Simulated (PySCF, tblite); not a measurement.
**F4Ge2H8N2OSi, an adsorbate on a surface model (Ge site with back bonds N[SiH3], O[GeH3], F): infrared bands, NMR shifts, interaction energy, core binding energies and electronic excitations**

What infrared bands, NMR shifts, interaction energy, core binding energies and electronic excitations should one expect for `[F][GeH]([NH][SiH3])[O][GeH3]` with `FN(F)F`?

Computed with tblite 0.8.0 and PySCF 2.14.0; each step states its level. No surroundings beyond the atoms listed, unless a continuum is named. Atoms count from 0, parts from 1.

## (1) Starting point

18 atoms, charge 0, multiplicity 1; geometry: rigid parts in contact. Parts: 1 = atoms 0–13, `[F][GeH]([NH][SiH3])[O][GeH3]`, charge 0; 2 = atoms 14–17, `FN(F)F`, charge 0.

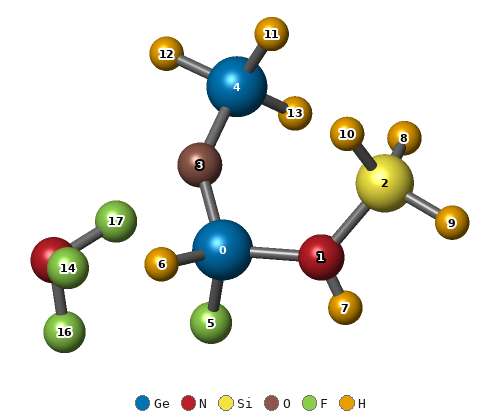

The starting geometry (germanium blue, nitrogen red, silicon yellow, oxygen brown, fluorine green, hydrogen amber), atoms numbered.

## (2) Bringing the parts together with GFN2-xTB

What the job is given:

```
{"job": {"kind": "dock", "xc": "GFN2-xTB", "basis": "xTB"}, "charge": 0, "multiplicity": 1, "parts": [{"atoms": "0-13", "charge": 0, "multiplicity": 1}, {"atoms": "14-17", "charge": 0, "multiplicity": 1}]}
Ge    -0.111613    -1.024187    -1.313417
N      1.313349     0.024042    -0.993817
Si     1.845088     0.658926     0.533826
O     -1.350663    -0.897567    -0.138661
Ge    -2.031266     0.126080     1.101253
F     -0.753000    -0.430904    -2.830572
H      0.100909    -2.484187    -1.536779
H      1.621024     0.529577    -1.810186
H      0.909803     1.655165     1.091025
H      3.137217     1.269720     0.222268
H      1.951363    -0.481801     1.447015
H     -1.173244    -0.043080     2.323042
H     -3.402481    -0.453751     1.273191
H     -2.056485     1.551967     0.631811
F     -2.375687    -2.512335    -2.365219
N     -3.565174    -1.889442    -2.573359
F     -3.451892    -1.418925    -3.843284
F     -3.464848    -0.766006    -1.815371
```

Method: GFN2-xTB search for minima from random contacts, gas phase.

The run is started by

```bash
$ OMP_NUM_THREADS=1 python cluster_run.py task.json out
```

This one command runs all jobs of the session in turn.

What it wrote:

```text
step      E/eV     max force
  0   -1046.94958    0.301
  1   -1046.95245    0.169
  2   -1046.95472    0.124
  3   -1046.95566    0.119
  4   -1046.95689    0.120
  5   -1046.95785    0.150
  6   -1046.95922    0.148
  7   -1046.96065    0.126
  8   -1046.96204    0.116
  9   -1046.96313    0.082
 10   -1046.96394    0.079
 11   -1046.96463    0.092
 12   -1046.96534    0.080
 13   -1046.96615    0.101
 14   -1046.96712    0.130
 15   -1046.96815    0.124
 16   -1046.96900    0.080
 17   -1046.96953    0.048
 18   -1046.96985    0.047
 19   -1046.97016    0.068
 20   -1046.97057    0.074
 21   -1046.97109    0.073
 22   -1046.97160    0.058
 23   -1046.97199    0.040
 24   -1046.97227    0.045
 25   -1046.97257    0.051
 26   -1046.97302    0.074
 27   -1046.97365    0.090
 28   -1046.97439    0.072
 29   -1046.97509    0.071
 30   -1046.97570    0.069
 31   -1046.97635    0.069
 32   -1046.97716    0.083
 33   -1046.97803    0.072
 34   -1046.97880    0.057
 35   -1046.97939    0.063
 36   -1046.97989    0.062
 37   -1046.98033    0.044
 38   -1046.98070    0.040
 39   -1046.98099    0.039
 40   -1046.98128    0.053
 41   -1046.98164    0.058
 42   -1046.98202    0.064
 43   -1046.98236    0.048
 44   -1046.98263    0.040
 45   -1046.98291    0.045
 46   -1046.98326    0.056
 47   -1046.98369    0.057
 48   -1046.98417    0.054
 49   -1046.98465    0.060
 50   -1046.98517    0.063
 51   -1046.98585    0.091
 52   -1046.98660    0.086
 53   -1046.98743    0.086
 54   -1046.98827    0.092
 55   -1046.98916    0.086
 56   -1046.99013    0.093
 57   -1046.99111    0.072
 58   -1046.99198    0.082
 59   -1046.99283    0.074
 60   -1046.99357    0.089
 61   -1046.99402    0.060
 62   -1046.99432    0.039
 63   -1046.99455    0.036
 64   -1046.99498    0.067
 65   -1046.99548    0.081
 66   -1046.99611    0.066
 67   -1046.99657    0.056
 68   -1046.99690    0.042
 69   -1046.99724    0.061
 70   -1046.99773    0.063
 71   -1046.99834    0.061
 72   -1046.99894    0.054
 73   -1046.99939    0.051
 74   -1046.99971    0.053
 75   -1046.99999    0.041
 76   -1047.00024    0.043
 77   -1047.00044    0.039
 78   -1047.00062    0.039
 79   -1047.00086    0.042
 80   -1047.00118    0.055
 81   -1047.00150    0.046
 82   -1047.00170    0.025
 83   -1047.00179    0.018
 84   -1047.00184    0.017
 85   -1047.00191    0.020
 86   -1047.00199    0.029
 87   -1047.00208    0.031
 88   -1047.00214    0.015
 89   -1047.00217    0.012

distinct minima (kcal/mol above the one taken): 0.00 0.38 0.56 2.03
by PBE0-D3(BJ)/def2-SVP single points: 0.00 0.33 0.97 1.31
binding energy -7.553 kcal/mol
```

It took 2.2 min on 1 thread of Arm Neoverse V1, shared host.

The steps of the relaxation:

```csv
step,energy from step 0 (eV),largest force (eV/Å)
0,0.0000,0.3001
3,-0.0061,0.1192
6,-0.0096,0.1478
9,-0.0136,0.0823
12,-0.0158,0.0800
15,-0.0186,0.1239
18,-0.0203,0.0473
21,-0.0215,0.0733
24,-0.0227,0.0449
27,-0.0241,0.0900
30,-0.0261,0.0698
33,-0.0285,0.0719
36,-0.0303,0.0622
39,-0.0314,0.0395
42,-0.0324,0.0640
45,-0.0333,0.0455
48,-0.0346,0.0538
51,-0.0363,0.0911
54,-0.0387,0.0922
57,-0.0415,0.0716
60,-0.0440,0.0892
63,-0.0450,0.0359
66,-0.0465,0.0662
69,-0.0477,0.0608
72,-0.0494,0.0541
75,-0.0504,0.0414
78,-0.0510,0.0390
81,-0.0519,0.0466
84,-0.0523,0.0168
87,-0.0525,0.0317
89,-0.0526,0.0122
```

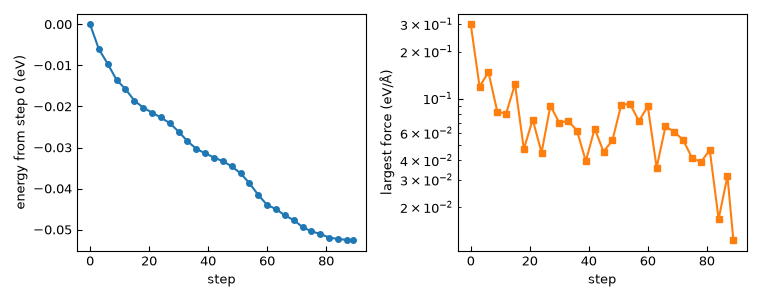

Energy and force, step by step.

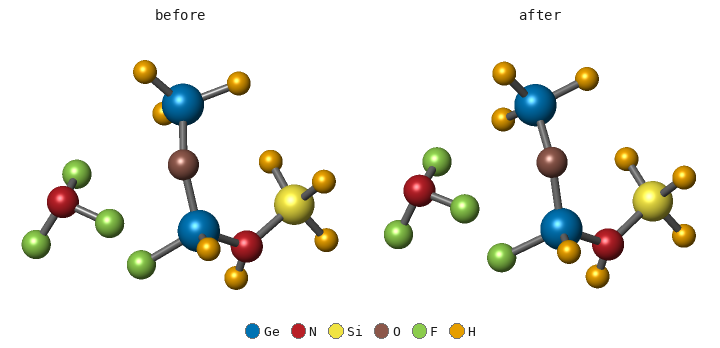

The geometry before (left) and after (right).

Close pairs (by a distance rule), those that changed most:

| bond | before (Å) | after (Å) | change (Å) |
| --- | --- | --- | --- |
| Ge0–F5 | 1.751 | 1.764 | +0.013 |
| N15–F16 | 1.359 | 1.350 | -0.009 |
| N15–F17 | 1.359 | 1.366 | +0.007 |
| O3–Ge4 | 1.746 | 1.751 | +0.005 |
| Ge4–H13 | 1.501 | 1.497 | -0.004 |
| Ge0–O3 | 1.712 | 1.708 | -0.004 |
| Ge4–H11 | 1.503 | 1.500 | -0.002 |
| N1–Si2 | 1.738 | 1.736 | -0.002 |

Contacts between the parts in the structure taken on (a selection, picked against the atoms' radii; other short pairs can be missing):

| atoms | distance (Å) | kind (by distance and angle) | angle (°) |
| --- | --- | --- | --- |
| Ge4···F17 | 2.95 | tetrel bond | 177 |
| Ge0···F14 | 3.02 | tetrel bond | 167 |

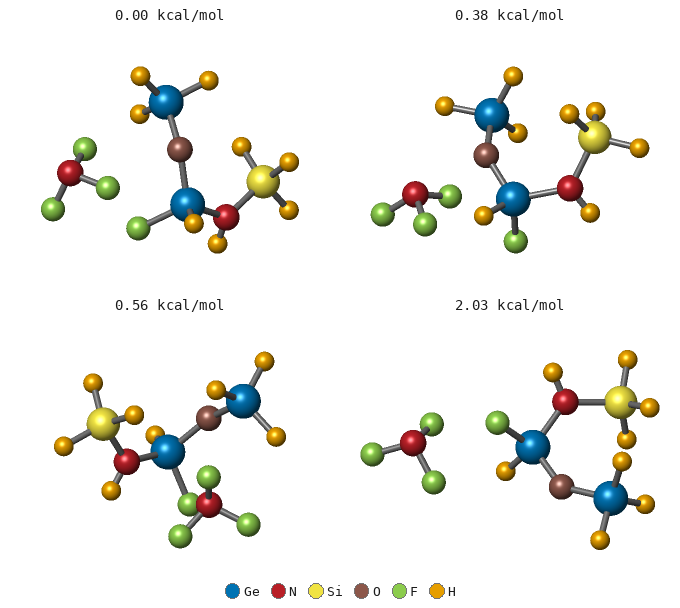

The minima found from 4 starts, with xTB energies counted from the lowest.

## (3) Harmonic vibrations: GFN2-xTB

What the job is given:

```
{"job": {"kind": "ir", "xc": "GFN2-xTB", "basis": "xTB"}, "charge": 0, "multiplicity": 1, "parts": [{"atoms": "0-13", "charge": 0, "multiplicity": 1}, {"atoms": "14-17", "charge": 0, "multiplicity": 1}]}
Ge     0.006061    -1.113414    -1.288875
N      1.405674    -0.028179    -0.983459
Si     1.872746     0.679190     0.531208
O     -1.134731    -1.109217    -0.017102
Ge    -2.106441    -0.008658     0.936690
F     -0.742216    -0.424976    -2.730002
H      0.240804    -2.543480    -1.640488
H      1.718417     0.456529    -1.809763
H      0.886819     1.651281     1.039102
H      3.139090     1.345656     0.225611
H      2.014914    -0.424646     1.482660
H     -1.334734     0.240296     2.198673
H     -3.353931    -0.803316     1.183057
H     -2.367686     1.248939     0.167849
F     -2.565452    -2.416269    -2.179998
N     -3.649329    -1.639604    -2.441120
F     -3.389334    -1.128877    -3.662963
F     -3.498274    -0.567962    -1.608313
```

With the program's defaults for keys left out, this is: GFN2-xTB harmonic vibrations, gas phase.

What it wrote:

```text
mode    cm-1     km/mol
  1      21.3      0.13
  2      30.2      1.09
  3      43.4      0.47
  4      50.6      0.60
  5      58.4      0.08
  6      67.6      3.38
  7      78.6      3.12
  8      94.3      2.13
  9     110.3      1.91
 10     117.2      0.77
 11     132.4      1.70
 12     187.3     16.01
 13     190.3      1.26
 14     205.4     17.64
 15     233.1     44.07
 16     315.5     79.65
 17     346.1     16.06
 18     440.9      2.09
 19     446.0      1.11
 20     449.5    121.22
 21     522.3     14.75
 22     566.9     16.03
 23     575.0     16.87
 24     582.1    160.11
 25     603.6    123.18
 26     616.4     27.79
 27     623.1    296.21
 28     654.4    322.89
 29     697.9    145.16
 30     740.9    243.21
 31     785.9    193.18
 32     794.2    162.01
 33     799.6    206.17
 34     804.8    102.70
 35     811.4    533.68
 36     820.7     14.15
 37     822.9    289.48
 38     899.5    229.37
 39     983.1     29.37
 40    1132.9    177.22
 41    1935.1     49.51
 42    2001.9    248.74
 43    2016.6    572.48
 44    2028.5    484.47
 45    2142.0    342.29
 46    2241.4    193.68
 47    2258.1    383.53
 48    3454.4      1.99
```

Run time: 1.8 s. Hardware: 1 thread of Arm Neoverse V1, shared host; peak memory 0.27 GiB.

The strongest bands and the atoms that carry them:

| cm⁻¹ | km/mol | atoms |
| --- | --- | --- |
| 654 | 322.9 | N1 29 %, H10 25 %, H9 16 % |
| 811 | 533.7 | H10 30 %, H8 27 %, H9 18 % |
| 2017 | 572.5 | H11 55 %, H12 39 % |
| 2028 | 484.5 | H13 69 %, H12 23 % |
| 2142 | 342.3 | H8 96 % |
| 2258 | 383.5 | H9 87 % |

Strongest bands of the parts alone (cm⁻¹, km/mol): part 1: 810 (377), 2001 (527), 2024 (537); part 2: 811 (251), 812 (251), 984 (29). Tight-binding stretches of bonds to Ge, As and heavier atoms can be hundreds of cm⁻¹ off.

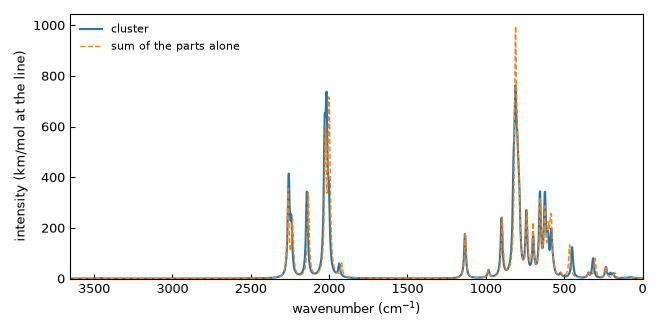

Infrared spectrum, unscaled, lines 14 cm⁻¹ wide, with the parts alone dashed.

On forming the cluster at 298.15 K and 1 atm (harmonic, kcal/mol): zero-point energy +0.87, all enthalpy terms beyond the electronic energy +1.41, −TΔS +11.06.

(Continued in part 2 of 4.)
